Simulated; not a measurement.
# Zr2NF2 monolayer: phonon inputs changed

Aim: a phonon run on Zr2NF2 monolayer at the usual settings, then tests of other inputs against it.

Program: an electronic-structure code. Level of theory: DFT PBEsol, scalar-relativistic, plane waves, PAW. Results are calculated unless marked as measured.

**1. The starting structure**

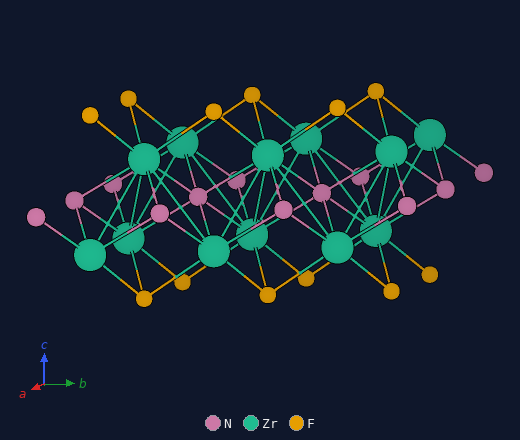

Start, viewed slightly off an axis; nitrogen pink, zirconium teal, fluorine orange. 2×3×1 cells are drawn. Some periodic images of atoms are drawn too.

The cell holds 5 atoms: 1 N, 2 Zr and 2 F. Its edges and angles: a = 3.256 Å, b = 3.256 Å, c = 33.200 Å, α = 90.0°, β = 90.0°, γ = 120.0°. Vacuum lies along c.

Structure file:

```cif
data_structure
_symmetry_space_group_name_H-M 'P 1'
_symmetry_Int_Tables_number 1
_cell_length_a 3.2562
_cell_length_b 3.2562
_cell_length_c 33.2000
_cell_angle_alpha 90.000
_cell_angle_beta 90.000
_cell_angle_gamma 120.000
_cell_volume 304.85
loop_
_atom_site_label
_atom_site_type_symbol
_atom_site_fract_x
_atom_site_fract_y
_atom_site_fract_z
_atom_site_occupancy
N1 N 0.00000 0.00000 0.30120 1
Zr2 Zr 0.33333 0.66667 0.33607 1
Zr3 Zr 0.66667 0.33333 0.26634 1
F4 F 0.66667 0.33333 0.37557 1
F5 F 0.33333 0.66667 0.22684 1
```

**2. Zone-centre response**

The cell comes from relaxations at this level that are not shown. The zone centre comes first: it holds the modes that light can see, as far as symmetry allows. No field response is asked, since the mesh shows no gap.

input.yaml

```yaml
crystal:
  lattice:
    - [3.2561673564, 0.0, 0.0]
    - [-1.6280836782, 2.8199236496, 0.0]
    - [0.0, 0.0, 33.2]
  atoms:
    - { symbol: "N", position: [0.0, 0.0, 0.3012048193] }
    - { symbol: Zr, position: [0.3333333333, 0.6666666667, 0.3360669235] }
    - { symbol: Zr, position: [0.6666666667, 0.3333333333, 0.2663427151] }
    - { symbol: F, position: [0.6666666667, 0.3333333333, 0.3755690057] }
    - { symbol: F, position: [0.3333333333, 0.6666666667, 0.2268406329] }
  periodic: [true, true, false]
kpoints:
  mp_grid: { grid: [12, 12, 1] }
hamiltonian:
  xc: pbesol
scf:
  occupations: { method: methfessel_paxton, width: 0.15 }
output:
  eigenvalues: true
phonons:
  method: dfpt
```

Run with:

```bash
$ dft run input.yaml --threads 8 --pin off --max-ram 14336MiB --backend cpu --events-out ev --progress --plain --runs-dir out
```

Numbers of over 12 decimals in the logs are rounded to 6 here.

What it wrote:

```text
Warning: crystal.symmetry: narrowed to the stabiliser of the run's FFT grids — unitary ops 12 → 6. A phonons.method: dfpt run fills in the rows of the dynamical matrix that it does not solve by its symmetry operations, which is exact only for operations that map its FFT grids onto themselves: filled in by any other, the frequencies could depend on the order in which like atoms are typed, or, by more than the grids' own error, on where the crystal sits among the grids' points. Excluded: 6 operations. The run can therefore solve more perturbations, solve them on more k-points, or both, and cost more. [rest of the remark cut]
Engine: dft, aarch64-unknown-linux-gnu
Pseudopotentials: kind: paw
Pseudopotential: N, paw, valence charge 5, recommended cutoff 420 eV (normal), N.paw
Pseudopotential: Zr, paw, valence charge 12, recommended cutoff 420 eV (normal), Zr.paw
Pseudopotential: F, paw, valence charge 7, recommended cutoff 420 eV (normal), F.paw
Functional definition: PBEsol
  exchange = pbesol_x
  correlation = pbesol_c
Crystal: 5 atoms, lattice volume = 304.847 Å³
Basis set: ecut = 420 eV, 6063 PW (Γ), exchange–correlation on 48×48×450 points (8 copies of the dense FFT grid, shifted against one another)
Bands: 27, of which v1, the nominal top of the filled ones, is band 22 counted from 1 (21 counted from 0)
Symmetry: 12 space group operations
k-points: 43 of 144 (irreducible under 2 space group operations, time reversal used)
Non-local potential: N, projectors of the file, l = 0: 2, l = 1: 2, l = 2: 1
Non-local potential: Zr, projectors of the file, l = 0: 3, l = 1: 2, l = 2: 2, l = 3: 2
Non-local potential: F, projectors of the file, l = 0: 2, l = 1: 2, l = 2: 1
PAW form: soft (Blöchl's): semilocal exchange-correlation on the pseudo side does not see the compensation charge
PAW frozen core: N, regenerated for the run's functional, and the local potential with it (the file was generated under x = pbe(κ = 0.804, μ = 0.219515), c = pbe(β = 0.066725))
PAW frozen core: Zr, regenerated for the run's functional, and the local potential with it (the file was generated under x = pbe(κ = 0.804, μ = 0.219515), c = pbe(β = 0.066725))
PAW frozen core: F, regenerated for the run's functional, and the local potential with it (the file was generated under x = pbe(κ = 0.804, μ = 0.219515), c = pbe(β = 0.066725))
PAW one-centre angular grid: N, 110 points (default); XC on 64 Gauss nodes
PAW one-centre angular grid: Zr, 590 points (default); XC on 64 Gauss nodes
PAW one-centre angular grid: F, 110 points (default); XC on 64 Gauss nodes
Initial density: superposition of atomic densities (neutral atoms: chi_scale 0, normalization atom), corrected by the library's trained network
Initial wavefunctions: pseudopotential atomic-orbital guess
Functional: x = pbesol(κ = 0.804, μ = 0.123457), c = pbesol(β = 0.046)
SCF iter   1: F=—  HF=-10243.877212 eV  |F-HF|=—  |Δ(HF+E_count)|=         —  Δρ=5.34e-3  dr2=6.95e-2  ethr=1.77e-3  ⟨swp⟩=10.7  Hψ=8159  notcnv=0
preconditioner: auto → LDOS  [insulator: Δε(μ)=0.228 eV  Ē_g=9.216 eV  σ=0.150 eV  W_gap=0.63  n_scr=20 (ndim 8)  ℏωp=10.2 eV  f_vac=0.773  D(μ)=2.24/eV (n_scr^D=12)  ε∞_Penn≈2.2  β→1.0]
SCF iter   2: F=—  HF=-10243.868676 eV  |F-HF|=—  |Δ(HF+E_count)|=   8.54e-3  S|Δr|=    0.00e0  Δρ=3.67e-3  dr2=2.62e-2  ethr=1.62e-4  ⟨swp⟩=3.3  Hψ=2974  notcnv=0  defer=28
SCF iter   3: F=—  HF=-10243.862321 eV  |F-HF|=—  |Δ(HF+E_count)|=   6.36e-3  S|Δr|=    0.00e0  Δρ=3.77e-4  dr2=4.09e-4  ethr=6.09e-5  ⟨swp⟩=2.3  Hψ=1726  notcnv=0  defer=28
SCF iter   4: F=—  HF=-10243.862357 eV  |F-HF|=—  |Δ(HF+E_count)|=   3.61e-5  S|Δr|=    0.00e0  Δρ=9.24e-5  dr2=3.63e-5  ethr=9.52e-7  ⟨swp⟩=3.7  Hψ=2742  notcnv=0  defer=28
SCF iter   5: F=—  HF=-10243.862358 eV  |F-HF|=—  |Δ(HF+E_count)|=   7.45e-7  S|Δr|=    0.00e0  Δρ=2.70e-5  dr2=1.08e-6  ethr=8.43e-8  ⟨swp⟩=3.2  Hψ=2425  notcnv=0  defer=28
SCF iter   6: F=—  HF=-10243.862180 eV  |F-HF|=—  |Δ(HF+E_count)|=   1.78e-4  S|Δr|=    0.00e0  Δρ=7.62e-6  dr2=1.51e-7  ethr=2.52e-9  ⟨swp⟩=3.9  Hψ=2959  notcnv=0  defer=10
SCF iter   7: F=—  HF=-10243.862180 eV  |F-HF|=—  |Δ(HF+E_count)|=   3.34e-7  S|Δr|=    0.00e0  Δρ=2.09e-6  dr2=1.37e-8  ethr=3.52e-10  ⟨swp⟩=3.4  Hψ=2456  notcnv=0  defer=7
SCF iter   8: F=—  HF=-10243.862180 eV  |F-HF|=—  |Δ(HF+E_count)|=   3.88e-8  S|Δr|=    0.00e0  Δρ=5.94e-7  dr2=6.19e-10  ethr=3.19e-11  ⟨swp⟩=3.3  Hψ=2429  notcnv=0  defer=7
SCF iter   9: F=—  HF=-10243.862180 eV  |F-HF|=—  |Δ(HF+E_count)|=   3.19e-8  S|Δr|=    0.00e0  Δρ=8.56e-8  dr2=3.46e-11  ethr=1.44e-12  ⟨swp⟩=3.6  Hψ=2781  notcnv=0  defer=7
SCF iter  10: F=-10243.862180 eV  HF=-10243.862180 eV  |F-HF|=1.58e-10  |Δ(HF+E_count)|=  1.95e-10  S|Δr|=    0.00e0  Δρ=2.00e-8  dr2=1.37e-12  ethr=1.00e-12  ⟨swp⟩=19.2  Hψ=9446  notcnv=0
SCF 1 converged in 10 iterations: F = -10243.862180 eV  dr2 = 1.37e-12
  greatest PAW one-centre occupation: 0.996 electrons in one spin orbital (limit 2), on the Zr atom at site 2 (counted from 0), in its partial waves of l = 0
DFPT response loops at Γ: preconditioner auto → none (partly filled bands, converged f_vac=0.776); β = 0.50; Broyden in place of MSR1
SCF converged after 10 iterations
Stability not checked: this state was not tested for a lower state beside it, because cold or Methfessel-Paxton smearing, or corrected tetrahedra, fill the levels in a way that the test cannot read (fill_not_monotonic; see scf.lower_state_search)
Free energy (F): -10243.862180 eV
Harris-Foulkes:  -10243.862180 eV  (|F-HF|=1.58e-10)
Internal energy: -10243.857294 eV  (E = F + TS)
E sigma→0 (E₀):  -10243.860959 eV
Entropy (-TS):   -0.004886 eV (-0.977 meV/atom)
Fermi energy:    -3.495863 eV
--- Per-component energies (eV) ---
  E_band       = -950.382289
  E_kinetic    = 1218.473169
  E_local      = -117667.716326  (includes V_loc(G=0)·N_el)
  E_nonlocal   = 354.675779
  E_hartree    = 58060.963078
  E_xc         = -541.748350
  E_vxc        = -664.955479  (∫ρ·V_xc dr)
  E_paw        = -6309.334117  (= ΣΔE_a)
  E_vpaw       = -312.789605  (= ΣTr[D̂ρ^β])
  E_aug_tail   = 0.004175  (compensation charges beyond the density's cutoff)
  E_ewald      = 54640.380873
  E_core_change = 0.444425  (= ΣΔE_core)
  E_smearing   = -0.004886  (= −TS)
  E_closure    = 0.000000  (closes the sum)
  Σ components = -10243.862180   (vs F -10243.862180, Δ=0.00e0)
--- Band table (eV; the first three rows and the last of 43) ---
  k-point 0: bands = [... 18 lower, -8.9482, -8.9482, -4.0860, -4.0860, -3.2610, -2.3145, -2.2254, -1.1795, ... 1 higher]
  k-point 1: bands = [... 18 lower, -9.0741, -8.9724, -4.3593, -3.9398, -3.2748, -2.0517, -1.9941, -1.6575, ... 1 higher]
  k-point 2: bands = [... 18 lower, -9.2051, -9.0123, -4.9086, -3.5210, -3.2655, -1.9700, -1.7186, -1.3866, ... 1 higher]
  k-point 42: bands = [... 18 lower, -9.3371, -8.9787, -4.6131, -4.2640, -1.5862, -1.3288, -1.1335, -0.1520, ... 1 higher]
--- Phonons (Γ-DFPT): 10 representative perturbations + reference, on 43 of 144 k-points (Σ response iterations 49) ---
  ASR residual: 2.739e-5 → 0.000e0 eV/Å²; symmetrization residual: 9.397e-6 eV/Å²
  The last average, over the group as it would stand without the narrowing to the FFT grids, took up to 3.827e-6 eV/Å² of the zone centre's force constants
  ASR residual per site (eV/Å²): 1.20e-5 2.23e-5 2.66e-5 2.74e-5 1.56e-5
  Γ frequencies (cm⁻¹): 0.00 0.00 0.00 162.63 162.63 237.94 248.06 248.06 255.28 255.28 397.50 438.10 507.93 633.58 633.58
  non-analytic LO–TO correction: not included (Born effective charges unavailable; polar crystals: no LO–TO splitting at Γ)
```

The job ended after 67 s (8 threads of Arm Neoverse V2, shared host; peak memory 1.7 GiB).

Numbers from this step:

```yaml
gap_on_the_k_mesh: 0 eV
sum_rule_residual_before_enforcement: 2.74e-5 eV/Å²
point_group: -3m
area_per_atom: 1.836 Å²
highest_optical_mode_at_the_zone_centre_no_lo_to_term: 633.6 cm⁻¹
lowest_optical_zone_centre_mode: 162.6 cm⁻¹
```

Patterns of degenerate modes are one choice out of their space. Modes at Γ, with each element's share of the kinetic energy:

| mode | frequency (cm⁻¹) | symmetry | N % | Zr % | F % |
| --- | --- | --- | --- | --- | --- |
| 1 | 0.0 | acoustic | 6 | 78 | 16 |
| 2 | 0.0 | acoustic | 6 | 78 | 16 |
| 3 | 0.0 | acoustic | 6 | 78 | 16 |
| 4 | 162.6 | Eg | 0 | 77 | 23 |
| 5 | 162.6 | Eg | 0 | 77 | 23 |
| 6 | 237.9 | A1g | 0 | 64 | 36 |
| 7 | 248.1 | Eg | 0 | 23 | 77 |
| 8 | 248.1 | Eg | 0 | 23 | 77 |
| 9 | 255.3 | Eu | 1 | 15 | 84 |
| 10 | 255.3 | Eu | 1 | 15 | 84 |
| 11 | 397.5 | A2u | 9 | 11 | 80 |
| 12 | 438.1 | A1g | 0 | 36 | 64 |
| 13 | 507.9 | A2u | 85 | 12 | 3 |
| 14 | 633.6 | Eu | 93 | 7 | 0 |
| 15 | 633.6 | Eu | 93 | 7 | 0 |

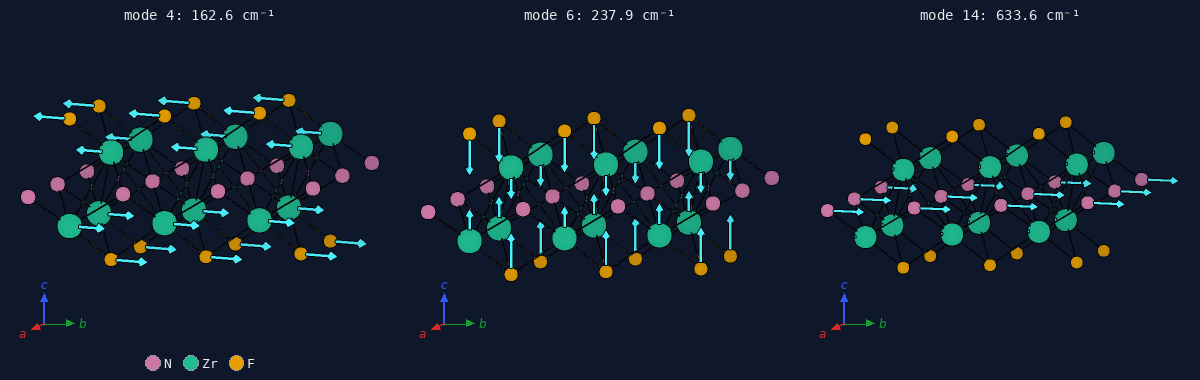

Displacement patterns of modes 4, 6 and 14 at Γ; arrows are exaggerated. 2×3×1 cells are drawn. Some periodic images of atoms are drawn too.

Before it was imposed, the acoustic sum rule was missed by 2.7e-5 eV/Å². Small misses are needed for a sound result but don't prove that mesh and cutoff are converged. The lowest optical mode is real, 163 cm⁻¹.

**3. Response at finite wavevector**

Stability and thermal properties need the whole zone. Linear response on a 6×6×1 q mesh gives force constants as far as a supercell of that size would.

input.yaml, as its differences from that of step 2:

```diff
@@ -22 +22,10 @@
   method: dfpt
+  qmesh: [6, 6, 1]
+  temperatures: { t_max: 1000, t_step: 50 }
+  qpath:
+    path:
+      - [0.0, 0.0, 0.0]
+      - [0.5, 0.0, 0.0]
+      - [0.33333333, 0.33333333, 0.0]
+      - [0.0, 0.0, 0.0]
+    npoints: 10
```

What it wrote:

```text
[...]
Crystal: 5 atoms, lattice volume = 304.847 Å³
Basis set: ecut = 420 eV, 6063 PW (Γ), exchange–correlation on 48×48×450 points (8 copies of the dense FFT grid, shifted against one another)
Bands: 27, of which v1, the nominal top of the filled ones, is band 22 counted from 1 (21 counted from 0)
Symmetry: 12 space group operations
k-points: 19 of 144 (irreducible under 6 space group operations, time reversal used)
[...]
SCF iter   1: F=—  HF=-10243.877485 eV  |F-HF|=—  |Δ(HF+E_count)|=         —  Δρ=5.36e-3  dr2=6.99e-2  ethr=1.77e-3  ⟨swp⟩=10.7  Hψ=3592  notcnv=0
[...]
SCF iter  10: F=-10243.862180 eV  HF=-10243.862180 eV  |F-HF|=5.28e-11  |Δ(HF+E_count)|=  2.75e-10  S|Δr|=    0.00e0  Δρ=3.14e-8  dr2=2.45e-12  ethr=1.00e-12  ⟨swp⟩=18.9  Hψ=4326  notcnv=0
SCF 1 converged in 10 iterations: F = -10243.862180 eV  dr2 = 2.45e-12
[...]
phonons: the bands overlap, so this run is a metal and interpolates without the dipole-dipole term. If the crystal is really an insulator or semiconductor, its LO-TO splitting is missing
NSCF: frozen V_eff on 19 k-points
[...]
DFPT response loops at q = (0, 0, 0) (fractional): preconditioner auto → none (partly filled bands, converged f_vac=0.776); β = 0.50; Broyden in place of MSR1
[...]
SCF converged after 10 iterations
[...]
Free energy (F): -10243.862180 eV
[...]
Internal energy: -10243.857294 eV  (E = F + TS)
E sigma→0 (E₀):  -10243.860959 eV
Entropy (-TS):   -0.004886 eV (-0.977 meV/atom)
Fermi energy:    -3.495863 eV
[...]
--- Band table (eV; the first three rows and the last of 19) ---
  k-point 0: bands = [... 18 lower, -8.9482, -8.9482, -4.0860, -4.0860, -3.2610, -2.3145, -2.2254, -1.1795, ... 1 higher]
  k-point 1: bands = [... 18 lower, -9.0741, -8.9724, -4.3593, -3.9398, -3.2748, -2.0517, -1.9941, -1.6574, ... 1 higher]
  k-point 2: bands = [... 18 lower, -9.2051, -9.0123, -4.9086, -3.5210, -3.2655, -1.9700, -1.7186, -1.3866, ... 1 higher]
  k-point 18: bands = [... 18 lower, -9.3831, -8.9807, -3.6930, -3.5224, -3.5224, -1.2640, -0.6269, -0.6269, ... 1 higher]
--- Phonons (Γ-DFPT): 10 representative perturbations + reference (Σ response iterations 45) ---
  ASR residual: 5.352e-5 → 0.000e0 eV/Å²; symmetrization residual: 1.810e-6 eV/Å²
[...]
ASR residual per site (eV/Å²): 1.94e-5 3.27e-5 3.30e-5 5.35e-5 4.60e-5
[...]
--- Phonons (arbitrary-q DFPT): 7 irreducible q on the 6×6×1 mesh ---
  q = [0.0000, 0.0000, 0.0000] (star 1, of the zone-centre solve; hermiticity 1.42e-7, symmetrization 8.50e-14, taken by the last average 6.88e-8): -0.00 0.00 0.00 162.63 162.63 237.94 248.06 248.06 255.28 255.28 397.50 438.10 507.93 633.58 633.58
  q = [0.0000, 0.1667, 0.0000] (star 6, 15 solved perturbations on 78 of 144 k-point pairs; hermiticity 2.64e-7, symmetrization 6.20e-11, taken by the last average 2.51e-7): 41.07 67.63 108.52 161.77 164.60 226.88 253.05 253.69 256.88 262.69 385.51 393.65 509.46 625.84 630.04
[...]
q = [0.1667, 0.1667, 0.0000] (star 6, 10 solved perturbations in 1110 linear systems a pass and spin channel, the states on 144 of 144 k-point pairs; hermiticity 1.99e-7, symmetrization 2.70e-10, taken by the last average 2.21e-7): 90.43 110.47 148.42 168.52 179.63 225.65 248.80 248.92 250.21 275.64 365.58 371.14 506.37 610.75 632.61
[...]
sum rule: each row above includes the acoustic sum rule's correction from the zone centre's row sums; it moved no ω² by more than (0.88 cm⁻¹)²
  mesh force constants: q→R imaginary residual 2.21e-18; ASR residual 5.352e-5 → 0.000e0 eV/Å²; symmetrization residual 1.421e-14 eV/Å²
  interpolated dispersion: 31 rows × 15 modes
  density of states and harmonic sums: on the 24×24×1 q-mesh, interpolated from the force constants of a 6×6×1 supercell (no non-analytic term)
  largest difference from the sums on the solved wave vectors: F 2.31e-2 eV, S 2.80e-5 and C_V 4.94e-6 eV/K
  zero-point energy: 0.269783 eV/cell   skipped modes (ω ≤ 0): 5, of them read as no rigid motion or as one in doubt: 2 (2.083e-2 modes/cell left out, lowest -9.65 cm⁻¹)   left out of the sums: 1.74e-3 of the cell's modes: C_V's classical limit lies that fraction below 3 k_B per atom; for a crystal, a wire or a layer, F and S can be off by more, and a phonons.interpolated_qmesh denser along its periods is the remedy for the sampling
```

It took 14 min on 8 threads; peak memory 3.1 GiB.

This step gave:

```yaml
sum_rule_residual_before_enforcement: 5.35e-5 eV/Å²
lowest_frequency_on_the_path: -11.04 cm⁻¹
highest_frequency_on_the_path_or_at_a_solved_wavevector: 634.7 cm⁻¹
lowest_mode_on_the_q_mesh_acoustic_modes_at_gamma_apart: 41.07 cm⁻¹
```

Frequencies (cm⁻¹) solved at each irreducible wavevector; negative means imaginary. Frequencies by wavevector, by row:

| q in reciprocal lattice units | star | mode 1 | mode 2 | mode 3 | mode 4 | mode 13 | mode 14 | mode 15 |
| --- | --- | --- | --- | --- | --- | --- | --- | --- |
| 0 0 0 | 1 | 0 | 0 | 0 | 162.6 | 507.9 | 633.6 | 633.6 |
| 0 0.1667 0 | 6 | 41.1 | 67.6 | 108.5 | 161.8 | 509.5 | 625.8 | 630 |
| 0 0.3333 0 | 6 | 107.6 | 122.2 | 143.3 | 156.9 | 509.6 | 603.9 | 615.7 |
| 0 -0.5 0 | 3 | 141.9 | 147.4 | 154 | 189.4 | 511.2 | 594.8 | 622.8 |
| 0.1667 0.1667 0 | 6 | 90.4 | 110.5 | 148.4 | 168.5 | 506.4 | 610.8 | 632.6 |
| 0.1667 0.3333 0 | 12 | 96.4 | 133.1 | 139.2 | 171.3 | 511.1 | 581.3 | 610.1 |
| 0.3333 0.3333 0 | 2 | 72.2 | 72.2 | 143.9 | 163.1 | 518.7 | 578.3 | 578.3 |

Symmetry leaves 7 wavevectors to solve. The lowest mode among them, the acoustic zeros apart, lies at q = (0, 0.167, 0) and is real, 41.1 cm⁻¹. Between them the interpolated path dips to 11i cm⁻¹.

**4. Test: Raman on, field off**

The change under test: Raman on, field off. Against the base run the input also has no q mesh and a cap on SCF iterations.

input.yaml, the sections that differ from step 3:

```yaml
scf:
  occupations: { method: methfessel_paxton, width: 0.15 }
  max_iter: 100
phonons:
  method: dfpt
  raman: true
  dielectric: false
# crystal, kpoints, hamiltonian, output: as in step 3
```

What it wrote:

```text
Error: invalid value for `phonons.raman`: set without dielectric: true under method: dfpt — Raman tensors are formed of the response to a field; remove raman, or set dielectric: true
```

It took 0.05 s on 8 threads; peak memory 0.031 GiB.

The program refused the input before any cycle.

The program's message: “Error: invalid value for `phonons.raman`: set without dielectric: true under method: dfpt — Raman tensors are formed of the response to a field; remove raman, or set dielectric: true”

The fault put into the input: Raman tensors without the field response.

(Part 1 of 2 ends here.)

[Logs are printed without paths, hosts, clocks, repeated set-up lines and the standing remarks that a program may print on its own settings, such as how far it seeks lower states.]

[Hosts, paths, dates, database ids (printed as entryN), source tags and the programs' standing remarks are cut or masked in the printed files.]
